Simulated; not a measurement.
# One crystal, many levels of theory: In2S3 (alpha (ferroelectric) quintuple layer), part 2 of 2

Aim: the gap of In2S3 (alpha (ferroelectric) quintuple layer) at several levels of theory on one structure, with the time that each takes.

Density functionals, hybrids and G0W0, plane waves, PAW. Known limits of the many-body steps: not at the basis limit; coarse mesh for a sheet; no spin-orbit coupling.

So far. Step 4 (HSE06 on the 3×3×1 mesh): The gap stands +0.86 eV against PBE. Step 5 (PBE0 on the 3×3×1 mesh): The gap stands +1.55 eV against PBE.

In doubt: masses and optical values from hybrid runs of this build are listed as unsure (step 7), which bears on the screening that GW takes from such a start.

## (6) G0W0@PBE, 6×6×1 mesh, 572 empty bands, screening to 65 eV, PAW set soft_1 files

Now the one-shot GW correction: screening in the RPA, then the self-energy of the levels asked for. This step takes PAW set soft_1 files.

This step: G0W0 on PBE, plane waves, PAW; PAW set soft_1.

The input, input.yaml:

```yaml
crystal:
  lattice:
    - [3.9282506476, 0.0, 0.0]
    - [-1.9641253238, 3.4019648532, 0.0]
    - [0.0, 0.0, 36.0]
  atoms:
    - { symbol: S, position: [0.0, 0.0, 0.5887196064] }
    - { symbol: In, position: [0.3333333333, 0.6666666667, 0.556910263] }
    - { symbol: S, position: [0.3333333333, 0.6666666667, 0.4899524445] }
    - { symbol: In, position: [0.6666666667, 0.3333333333, 0.4447560755] }
    - { symbol: S, position: [0.0, 0.0, 0.4112803936] }
  periodic: [true, true, false]
kpoints:
  mp_grid: { grid: [6, 6, 1] }
hamiltonian:
  xc: pbe
  pseudopotentials: { kind: paw, paw: { folder: soft_1 } }
scf:
  occupations: { method: fixed }
  convergence: { dr2_threshold: 1.0e-10 }
gw:
  n_empty_bands: 572
  ecut_chi: 65.0
  qp_bands: [v2, c2]
  qp_kpoints: band_edges
  screening: { model: contour_deformation }
```

On the command line:

```console
dft run input.yaml --threads 4 --pin off --max-ram 17510MiB --backend cpu --events-out ev --progress --plain --runs-dir out
```

Numbers of over 12 decimals in the logs are rounded to 6 here.

The program printed:

```text
[...]
Crystal: 5 atoms, lattice volume = 481.096 Å³
Basis set: ecut = 420 eV, 9529 PW (Γ)
Bands: 27, of which v1, the nominal top of the filled ones, is band 22 counted from 1 (21 counted from 0)
Symmetry: 6 space group operations
[...]
k-points: 7 of 36 (time reversal used)
[...]
1    24     -3.0723   -10.4046    -3.5018   -14.6815  0.7584    -2.2780    -2.2971  root
[...]
6    21     -7.6707   -17.7191     2.2527   -14.8832  0.7162    -8.2711    -8.2539  root
     6    22     -6.4844   -17.7124     2.4108   -14.7096  0.7119    -7.0904    -7.0765  root
     6    23     -3.4062    -8.8247    -3.3722   -12.8574  0.7678    -2.7339    -2.7457  root
     6    24     -3.2730   -10.5102    -3.6856   -15.1074  0.7536    -2.3319    -2.3614  root
[key lines of the parts left out:]
SCF converged after 15 iterations
Free energy (F): -13904.711722 eV
Fermi energy:    -6.335184 eV
```

It took 8.3 min on 4 threads of Arm Neoverse V2, shared host; peak memory 7.2 GiB; 32 min of CPU time.

This step gave:

```
bands summed                                 : 594
plane waves in the screening matrix          : 605
G0W0 gap on the mesh                         : 2.325 eV
k of the valence top                         : 0, 0.1667, 0
k of the conduction bottom                   : 0, 0, 0
starting gap on the mesh                     : 1.163 eV
least direct G0W0 gap on the computed points : 2.395 eV
```

The gap on the mesh goes from 1.16 eV to 2.32 eV, a correction of +1.16 eV. Between the two edge states, bare exchange in place of the xc potential would open the gap by 6.11 eV, and correlation takes back 4.95 eV.

## (7) G0W0@HSE06, 6×6×1 mesh, 266 empty bands, screening to 39 eV, PAW set soft_1 files

One-shot GW remembers its start. Another functional's orbitals and levels show by how much. Bands and cutoff are not those of the step before, so part of the change comes from them.

This step: G0W0 on HSE06, plane waves, PAW; PAW set soft_1.

Changes to input.yaml since step 6:

```diff
@@ -15,3 +15,3 @@
 hamiltonian:
-  xc: pbe
+  xc: hse06
   pseudopotentials: { kind: paw, paw: { folder: soft_1 } }
@@ -19,6 +19,5 @@
   occupations: { method: fixed }
-  convergence: { dr2_threshold: 1.0e-10 }
 gw:
-  n_empty_bands: 572
-  ecut_chi: 65.0
+  n_empty_bands: 266
+  ecut_chi: 39.0
   qp_bands: [v2, c2]
```

The program printed:

```text
[...]
Crystal: 5 atoms, lattice volume = 481.096 Å³
Basis set: ecut = 420 eV, 9529 PW (Γ)
Bands: 27, of which v1, the nominal top of the filled ones, is band 22 counted from 1 (21 counted from 0)
Symmetry: 6 space group operations
[...]
k-points: 7 of 36 (time reversal used)
[...]
1    23     -4.1049   -10.0171    -2.8296   -13.7465  0.8060    -3.1933    -3.2051  root
     1    24     -2.6805    -9.8182    -3.0764   -13.8080  0.8033    -1.7531    -1.7672  root
[...]
6    21     -8.3602   -17.7477     2.1816   -15.5073  0.7661    -8.4191    -8.4190  root
     6    22     -7.1617   -17.7557     2.3411   -15.3688  0.7636    -7.2075    -7.2074  root
     6    23     -3.1542    -8.1184    -2.9865   -11.8777  0.8100    -2.3724    -2.3814  root
     6    24     -2.9040   -10.0788    -3.1695   -14.2906  0.7986    -1.8418    -1.8617  root
[key lines of the parts left out:]
Free energy (F): -13914.350384 eV
Fermi energy:    -6.966080 eV
```

Wall time 8.2 min (4 threads); peak memory 7.4 GiB.

This step gave:

```yaml
bands_summed: 288
plane_waves_in_the_screening_matrix: 217
g0w0_gap_on_the_mesh: 2.735 eV
k_of_the_valence_top: 0, 0.1667, 0
k_of_the_conduction_bottom: 0, 0, 0
starting_gap_on_the_mesh: 1.970 eV
least_direct_g0w0_gap_on_the_computed_points: 2.781 eV
```

Against the run with 6×6×1 mesh, 572 empty bands, screening to 65 eV, PAW set soft_1 files on PBE, the gap moves by +0.41 eV, while the start moved by +0.81 eV.

## (8) Gap and cost by level

Times are wall times on 4 threads of Arm Neoverse V2, shared host, good to a factor of about two. G0W0 rows are gaps on the mesh, lowered by the amount that the mesh misses the start's edges, a rough step that assumes the same correction there, and left as they are where G0W0 moved an edge. Each GW time includes its own self-consistent start, and the row with a band path holds that path's cost.

| level | mesh | empty bands, cutoff | gap (eV) | least direct gap (eV) | time |
| --- | --- | --- | --- | --- | --- |
| PBE | 6×6×1 | - | 1.16 | 1.24 | 7 s |
| PBE+SOC | 6×6×1 | - | 1.16 | 1.21 | 52 s |
| HSE06 | 3×3×1 | - | 2.02 | 2.08 | 48 s |
| PBE0 | 3×3×1 | - | 2.71 | 2.77 | 46 s |
| G0W0@PBE | 6×6×1 | 572, 65 eV | 2.32 | - | 8.3 min |
| G0W0@HSE06 | 6×6×1 | 266, 39 eV | 2.74 | - | 8.2 min |

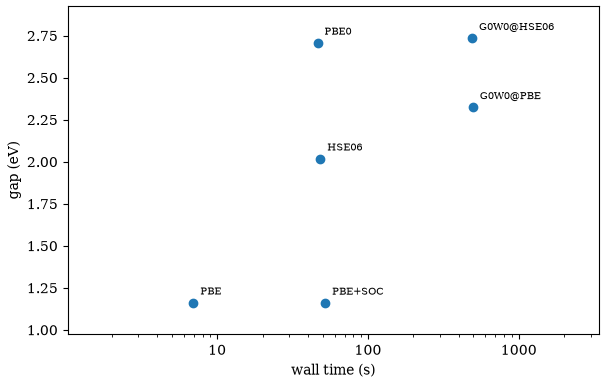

Gap against wall time for each level.

## (9) Summary of results

| Property | Result |
| --- | --- |
| PBE | 1.16 eV |
| PBE+SOC | 1.16 eV |
| HSE06 | 2.02 eV |
| PBE0 | 2.71 eV |
| G0W0@PBE | 2.32 eV (594 bands) |
| G0W0@HSE06 | 2.74 eV (288 bands) |
| how G0W0 is read | gap on the mesh, lowered by the amount that the mesh misses the start's edges, a rough step that assumes the same correction there |
| known limits | not at the basis limit; coarse mesh for a sheet; no spin-orbit coupling |

In words: No functional comes within 0.25 eV of G0W0@PBE. Of the functionals, HSE06 lies nearest G0W0@PBE (−0.31 eV), at 0.097 times its time. The G0W0 values span 0.41 eV over their starting points, which themselves span 0.81 eV; the highest and lowest are at different counts of bands, so the spread is not like for like. PBE0 lies 0.69 eV above HSE06, from the long-range exchange that HSE06 screens away. Spin-orbit coupling changes the PBE gap by −0.001 eV; only rows marked SOC hold it. The G0W0 rows differ in bands and cutoff, so their differences hold a basis part of either sign. Bands and cutoff are finite, so the gap is not at the basis limit. The miss can reach some tenths of an eV and take either sign; the mesh is an error of its own. Mesh or cutoff lie under what a gap needs, so these runs test behaviour and cost; their gaps are not to be quoted. The mesh in the plane is coarse for a sheet; gap and any exciton binding can still move on denser ones.

[Paths, hosts, dates, memory and timing lines, banners, echoed tables and standing remarks are left out of the program output.]

[Logs are printed without paths, hosts, clocks, repeated set-up lines and the standing remarks that a program may print on its own settings, such as how far it seeks lower states.]

[Runs of the session that timed out or met a known fault of the program may be left out.]

[Cells called generated may have been cut or substituted from an entry of the Crystallography Open Database or the Materials Project.]

[Hosts, paths, dates, database ids (printed as entryN), source tags and the programs' standing remarks are cut or masked in the printed files.]
